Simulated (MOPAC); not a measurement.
# CH4BI (SMILES CBI) at AM1

Aim: the vertical ionisation energy of CH4BI at AM1, from 2 runs. 

The calculation is run with MOPAC 23.2.5.

2 further runs of the same task are left out: 2 set aside as unsound or not needed.

## 1. Starting point

CH4BI: 7 atoms, total charge 0, spin state singlet. SMILES: `CBI`. Geometry: optimised at AM1.

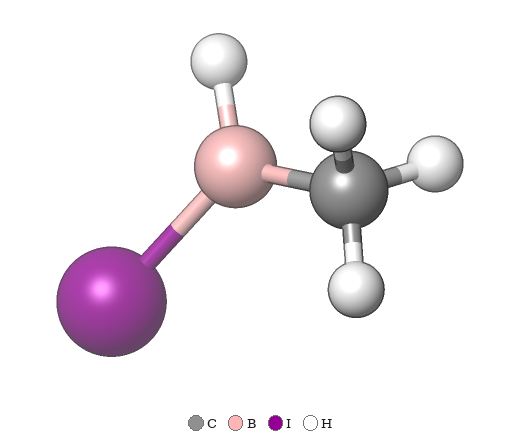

The structure, seen from a chosen angle (carbon grey, boron pink, iodine purple, hydrogen white).

## 2. Vibrational wavenumbers at AM1

ch4bi.mop

```
AM1 FORCE THERMO(200,600,200) THREADS=1 AUX(PRECISION=6)
CH4BI

C -0.614285 1 0.023030 1 -0.355685 1
B 0.713188 1 -0.150063 1 0.378815 1
I 1.519369 1 1.228608 1 1.605292 1
H -1.124958 1 0.981727 1 -0.134797 1
H -0.381035 1 -0.049108 1 -1.442335 1
H -1.256685 1 -0.835252 1 -0.054919 1
H 1.320661 1 -1.165164 1 0.220195 1
```

Run with:

```bash
$ mopac ch4bi.mop
```

ch4bi.out:

```text
MOPAC v23.2.5
AM1 CALCULATION RESULTS
[...]
           Empirical Formula: C H4 B I  =     7 atoms
      MOLECULAR POINT GROUP   :   Cs
[...]
 DIPOLE           X         Y         Z       TOTAL
 POINT-CHG.    -0.579    -0.231    -0.009     0.623
 HYBRID        -0.906    -0.995    -0.003     1.346
 SUM           -1.485    -1.226    -0.012     1.925
          GRADIENT NORM =   0.07781
[...]
          ZERO POINT ENERGY      32.690 KCAL/MOL
[...]
 FREQUENCY           270.29         C 1 -- B 2         +19.0% (277.6%)      0.3%
[...]
 FREQUENCY           273.35         C 1 -- H 6         +35.6% (219.8%)      0.3%
[...]
 FREQUENCY          3060.22         C 1 -- H 6         +48.7% ( 72.2%)     96.7%
[...]
 FREQUENCY          3085.84         C 1 -- H 4         +41.4% ( 66.4%)     98.4%
[...]
 FREQUENCY          3159.69         C 1 -- H 4         +59.0% ( 74.6%)     99.1%
[...]
 FREQUENCY          3234.51         B 2 -- H 7         +97.5% ( 99.8%)    100.0%
[...]
   TEMP. (K)   PARTITION FUNCTION   H.O.F.    ENTHALPY  HEAT CAPACITY ENTROPY
                                   KCAL/MOL   CAL/MOLE    CAL/K/MOL  CAL/K/MOL
 298.00  VIB.     0.2110D+01                   838.1420     7.0003     4.2966
         ROT.     0.4547D+05                   888.2803     2.9808    24.2931
         INT.     0.9595D+05                  1726.4223     9.9811    28.5897
         TRA.     0.1843D+28                  1480.4672     4.9680    40.9981
         TOT.                        5.500    3206.8895    14.9492    69.5879
 200.00  VIB.     0.1385D+01                   298.5262     4.0447     2.1400
         ROT.     0.2500D+05                   596.1613     2.9808    23.1045
[...]
           FORCE CONSTANT IN CARTESIAN COORDINATES (Millidynes/A)
    ATOM   CHEMICAL       X               Y               Z
   NUMBER   SYMBOL  FORCE CONSTANT  FORCE CONSTANT  FORCE CONSTANT
      1       C        9.733847        8.015628        7.389574
      2       B        9.740651        7.374069        1.734862
      3       I        1.448488        2.742059        0.081984
      4       H        1.388516        4.684962        0.651977
      5       H        0.968974        1.843151        3.763926
      6       H        0.967456        1.847854        3.760743
      7       H        1.794104        4.484033        0.226889
[...]
 * JOB ENDED NORMALLY *
[...]
```

Run time: 0.12 s. Hardware: 1 thread of AMD EPYC 7R13 (Zen 3), shared host.

## 3. The doublet cation: the energy at AM1

job.mop

```
AM1 DISP UHF CHARGE=1 1SCF THREADS=1 AUX(PRECISION=6)
CH4BI, AM1

C     -0.614285 1     0.023030 1    -0.355685 1
B      0.713188 1    -0.150063 1     0.378815 1
I      1.519369 1     1.228608 1     1.605292 1
H     -1.124958 1     0.981727 1    -0.134797 1
H     -0.381035 1    -0.049108 1    -1.442335 1
H     -1.256685 1    -0.835252 1    -0.054919 1
H      1.320661 1    -1.165164 1     0.220195 1
```

Run with:

```bash
$ mopac job.mop
```

job.out:

```text
MOPAC v23.2.5
AM1 CALCULATION RESULTS
[...]
           Empirical Formula: C H4 B I  =     7 atoms
      MOLECULAR POINT GROUP   :   Cs
[...]
     SCF FIELD WAS ACHIEVED
[...]
                              SUM =        226.88450 KCAL/MOL = FINAL HEAT OF FORMATION
          TOTAL ENERGY            =       -590.58336 EV
          ELECTRONIC ENERGY       =      -1307.75235 EV
          CORE-CORE REPULSION     =        717.16899 EV
          COSMO AREA              =        108.87 SQUARE ANGSTROMS
          COSMO VOLUME            =         95.62 CUBIC ANGSTROMS
          IONIZATION POTENTIAL    =         17.364949 EV
          ALPHA SOMO LUMO (EV)    =        -17.461 -6.708
          BETA  SOMO LUMO (EV)    =        -17.365 -8.888
          NO. OF ALPHA ELECTRONS  =          9
          NO. OF BETA  ELECTRONS  =          8
          MOLECULAR WEIGHT        =        153.7571         POINT GROUP:  Cs
[...]
                             CARTESIAN COORDINATES
   1    C       -0.614285000     0.023030000    -0.355685000
   2    B        0.713188000    -0.150063000     0.378815000
   3    I        1.519369000     1.228608000     1.605292000
   4    H       -1.124958000     0.981727000    -0.134797000
   5    H       -0.381035000    -0.049108000    -1.442335000
   6    H       -1.256685000    -0.835252000    -0.054919000
   7    H        1.320661000    -1.165164000     0.220195000
           Empirical Formula: C H4 B I  =     7 atoms
      MOLECULAR POINT GROUP   :   Cs
[...]
              NET ATOMIC CHARGES AND DIPOLE CONTRIBUTIONS
  ATOM NO.   TYPE          CHARGE      No. of ELECS.   s-Pop       p-Pop
    1          C          -0.355137        4.3551     1.24617     3.10897
    2          B           0.228315        2.7717     1.30219     1.46949
    3          I           0.556414        6.4436     1.97664     4.46695
    4          H           0.124858        0.8751     0.87514
    5          H           0.177139        0.8229     0.82286
    6          H           0.177638        0.8224     0.82236
    7          H           0.090774        0.9092     0.90923
 DIPOLE           X         Y         Z       TOTAL
 POINT-CHG.    -1.593    -2.389    -2.260     3.654
 HYBRID        -0.297    -0.214    -0.301     0.474
 SUM           -1.890    -2.603    -2.561     4.112
[...]
                    (S**2)  =    0.755907
[...]
 * JOB ENDED NORMALLY *
[...]
```

It took 0.06 s on 1 thread of AMD EPYC 7R13 (Zen 3), shared host.

## 4. Outcome

Level: AM1.

| quantity | value |
| --- | --- |
| run 2, AM1: heat of formation | 5.5 kcal/mol |
| run 2, AM1: lowest harmonic wavenumber | 270 cm⁻¹ |
| run 2, AM1: highest harmonic wavenumber | 3235 cm⁻¹ |
| run 2, AM1: zero-point energy | 136.8 kJ/mol |
| doublet cation: total energy | -21.70354 Eh |
| doublet cation: HOMO energy (over α and β) | -17.36 eV |
| doublet cation: LUMO energy (over α and β) | -8.89 eV |
| doublet cation: heat of formation | 226.9 kcal/mol |
| doublet cation: ⟨S²⟩ | 0.756 |
| vertical ionisation energy (to the doublet cation) | 9.600 eV |

The vertical ionisation energy comes to 9.60 eV (926 kJ/mol). All 15 modes (run 2, AM1) are real, so the shape is a minimum at this level.
